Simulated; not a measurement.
**SnH2Cl2: frequency calculation**

System: SnH2Cl2.
Method: HF/3-21G, RHF.

The geometry was optimised with HF/3-21G. Figures and captions count atoms from 1; the log counts them from 0 in places.

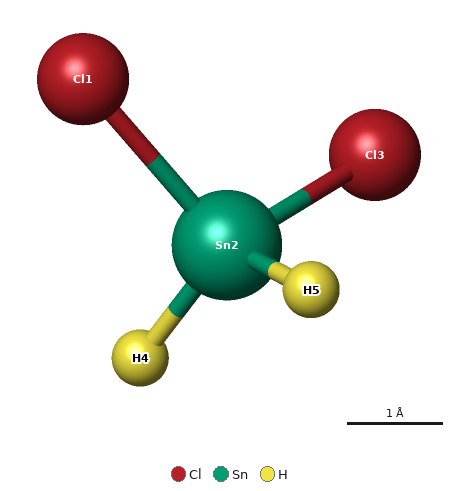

**Figure 1.** The input geometry (ball-and-stick view, seen at a tilt; atoms are numbered from 1 in the order of the input). Sticks mark near contacts. Bond lengths as drawn: Cl–Sn 2.40 Å and H–Sn 1.71 Å.

## Key numbers

- outcome: converged
- total energy: −6912.528637 hartree
- basis functions: 63
- largest force: 0.001 eV/Å
- zero-point energy: 0.016945 hartree
- dipole moment: 4.49 D
- wavenumbers, lowest and highest: 115 and 2087 cm⁻¹
- hardware: 1 thread of Arm Neoverse V2, 24 GiB of memory available, shared host
- wall time: 15 s
- peak memory: 0.15 GiB

## Input
```yaml
crystal:
  periodic: [false, false, false]
  atoms:
    - symbol: Cl
      position_ang: [-1.851946, -0.351096, 1.266037]
    - symbol: Sn
      position_ang: [0.202835, -0.107965, 0.041260]
    - symbol: Cl
      position_ang: [-0.238879, 1.342213, -1.825070]
    - symbol: H
      position_ang: [0.615236, -1.648850, -0.587629]
    - symbol: H
      position_ang: [1.322654, 0.692099, 1.063903]
basis:
  gaussian:
    orbitals: 3-21G.json
hamiltonian:
  xc: hf
phonons:
  temperatures:
    t_min: 298.15
    t_max: 298.15
    t_step: 1
```

Run as:
```bash
dft run molecule.yaml --threads 1 --pin off --max-ram 3480MiB --events-out events.jsonl --progress --plain --runs-dir runs
```

## The program's output
```
Functional definition: HF
  name "HF"
  exchange = exact_x
  correlation = 0
813 factors; integrals over basis functions are off by at most 1.0e-4 eV
mean field evaluation 1: about -188098.2408 eV, gradient 1.8e1 eV
mean field evaluation 2: about -188098.2528 eV, gradient 1.8e1 eV
mean field evaluation 4: about -188099.4788 eV, gradient 1.0e0 eV
mean field evaluation 8: about -188099.4867 eV, gradient 2.9e-5 eV
mean field -188099.48667208 eV, -6912.5286367876 hartree, gradient 2.6e-5 eV, S^2 0.000000; 0 other end points of the search recorded, 0 dependent functions left out
the calculation of the forces begins
reference -188099.48667208 eV, -6912.5286367876 hartree; 43, 43 occupied and 20, 20 virtual orbitals, 813 factors
these checks for a lower state are left out or cut short: stability, starts, cluster_reference, orbital_swaps, neighbouring_geometries, increment
813 factors; integrals over basis functions are off by at most 1.0e-4 eV
mean field evaluation 16: about -188099.4867 eV, gradient 8.5e-6 eV
mean field -188099.48666117 eV, -6912.5286363867 hartree, gradient 1.5e-6 eV, S^2 0.000000; 0 other end points of the search recorded, 0 dependent functions left out
the calculation of the forces begins
reference -188099.48666117 eV, -6912.5286363867 hartree; 43, 43 occupied and 20, 20 virtual orbitals, 813 factors
these checks for a lower state are left out or cut short: stability, starts, cluster_reference, orbital_swaps, neighbouring_geometries, increment
813 factors; integrals over basis functions are off by at most 1.0e-4 eV
mean field -188099.48665959 eV, -6912.5286363287 hartree, gradient 1.5e-6 eV, S^2 0.000000; 0 other end points of the search recorded, 0 dependent functions left out
the calculation of the forces begins
reference -188099.48665959 eV, -6912.5286363287 hartree; 43, 43 occupied and 20, 20 virtual orbitals, 813 factors
these checks for a lower state are left out or cut short: stability, starts, cluster_reference, orbital_swaps, neighbouring_geometries, increment
813 factors; integrals over basis functions are off by at most 1.0e-4 eV
mean field evaluation 32: about -188099.4867 eV, gradient 8.5e-6 eV
mean field -188099.48665386 eV, -6912.5286361180 hartree, gradient 1.5e-6 eV, S^2 0.000000; 0 other end points of the search recorded, 0 dependent functions left out
the calculation of the forces begins
reference -188099.48665386 eV, -6912.5286361180 hartree; 43, 43 occupied and 20, 20 virtual orbitals, 813 factors
these checks for a lower state are left out or cut short: stability, starts, cluster_reference, orbital_swaps, neighbouring_geometries, increment
813 factors; integrals over basis functions are off by at most 1.0e-4 eV
mean field -188099.48665271 eV, -6912.5286360757 hartree, gradient 1.5e-6 eV, S^2 0.000000; 0 other end points of the search recorded, 0 dependent functions left out
the calculation of the forces begins
reference -188099.48665271 eV, -6912.5286360757 hartree; 43, 43 occupied and 20, 20 virtual orbitals, 813 factors
these checks for a lower state are left out or cut short: stability, starts, cluster_reference, orbital_swaps, neighbouring_geometries, increment
813 factors; integrals over basis functions are off by at most 1.0e-4 eV
mean field -188099.48660099 eV, -6912.5286341751 hartree, gradient 1.5e-6 eV, S^2 0.000000; 0 other end points of the search recorded, 0 dependent functions left out
the calculation of the forces begins
reference -188099.48660099 eV, -6912.5286341751 hartree; 43, 43 occupied and 20, 20 virtual orbitals, 813 factors
these checks for a lower state are left out or cut short: stability, starts, cluster_reference, orbital_swaps, neighbouring_geometries, increment
813 factors; integrals over basis functions are off by at most 1.0e-4 eV
mean field -188099.48660331 eV, -6912.5286342604 hartree, gradient 1.5e-6 eV, S^2 0.000000; 0 other end points of the search recorded, 0 dependent functions left out
the calculation of the forces begins
reference -188099.48660331 eV, -6912.5286342604 hartree; 43, 43 occupied and 20, 20 virtual orbitals, 813 factors
these checks for a lower state are left out or cut short: stability, starts, cluster_reference, orbital_swaps, neighbouring_geometries, increment
813 factors; integrals over basis functions are off by at most 1.0e-4 eV
mean field evaluation 64: about -188099.4866 eV, gradient 1.5e-6 eV
mean field -188099.48662452 eV, -6912.5286350400 hartree, gradient 1.5e-6 eV, S^2 0.000000; 0 other end points of the search recorded, 0 dependent functions left out
the calculation of the forces begins
reference -188099.48662452 eV, -6912.5286350400 hartree; 43, 43 occupied and 20, 20 virtual orbitals, 813 factors
these checks for a lower state are left out or cut short: stability, starts, cluster_reference, orbital_swaps, neighbouring_geometries, increment
813 factors; integrals over basis functions are off by at most 1.1e-4 eV
mean field -188099.48662566 eV, -6912.5286350818 hartree, gradient 1.5e-6 eV, S^2 0.000000; 0 other end points of the search recorded, 0 dependent functions left out
the calculation of the forces begins
reference -188099.48662566 eV, -6912.5286350818 hartree; 43, 43 occupied and 20, 20 virtual orbitals, 813 factors
these checks for a lower state are left out or cut short: stability, starts, cluster_reference, orbital_swaps, neighbouring_geometries, increment
813 factors; integrals over basis functions are off by at most 1.0e-4 eV
mean field -188099.48666661 eV, -6912.5286365866 hartree, gradient 9.3e-7 eV, S^2 0.000000; 0 other end points of the search recorded, 0 dependent functions left out
the calculation of the forces begins
reference -188099.48666661 eV, -6912.5286365866 hartree; 43, 43 occupied and 20, 20 virtual orbitals, 813 factors
these checks for a lower state are left out or cut short: stability, starts, cluster_reference, orbital_swaps, neighbouring_geometries, increment
813 factors; integrals over basis functions are off by at most 1.0e-4 eV
mean field -188099.48666602 eV, -6912.5286365651 hartree, gradient 9.4e-7 eV, S^2 0.000000; 0 other end points of the search recorded, 0 dependent functions left out
the calculation of the forces begins
reference -188099.48666602 eV, -6912.5286365651 hartree; 43, 43 occupied and 20, 20 virtual orbitals, 813 factors
Total energy: -188099.48667208 eV, -6912.5286367876 hartree
Atom 0 at    -1.851946    -0.351096     1.266037 Å, force     0.000273     0.000103    -0.000263 eV/Å
Atom 1 at     0.202835    -0.107965     0.041260 Å, force    -0.000627     0.000303    -0.000161 eV/Å
Atom 2 at    -0.238879     1.342213    -1.825070 Å, force    -0.000033    -0.000219     0.000324 eV/Å
Atom 3 at     0.615236    -1.648850    -0.587629 Å, force     0.000162    -0.000200    -0.000025 eV/Å
Atom 4 at     1.322654     0.692099     1.063903 Å, force     0.000226     0.000013     0.000125 eV/Å
Dipole moment:     0.819607    -0.396276     0.210625 e Å
Vibrations: 114.76 367.91 379.15 432.83 539.23 695.84 736.18 2085.70 2086.52 cm⁻¹, zero-point energy 0.461105 eV
```

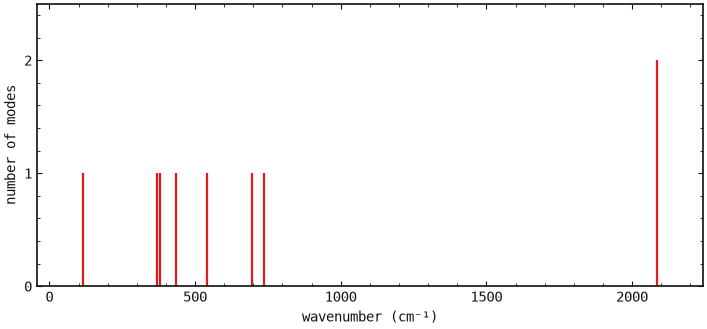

**Figure 2.** Harmonic vibrational wavenumbers from the force constants; neighbouring modes closer than 9 cm⁻¹ are counted in one stick. 9 modes from 115 to 2087 cm⁻¹, none imaginary.

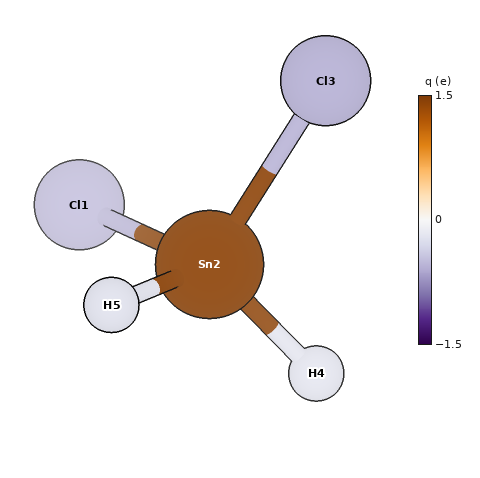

**Figure 3.** Mulliken charges, as the colour of each atom (ball-and-stick view, seen at a tilt; atoms are numbered from 1 in the order of the input). By element: Cl −0.53, Sn +1.42 and H −0.18 e.
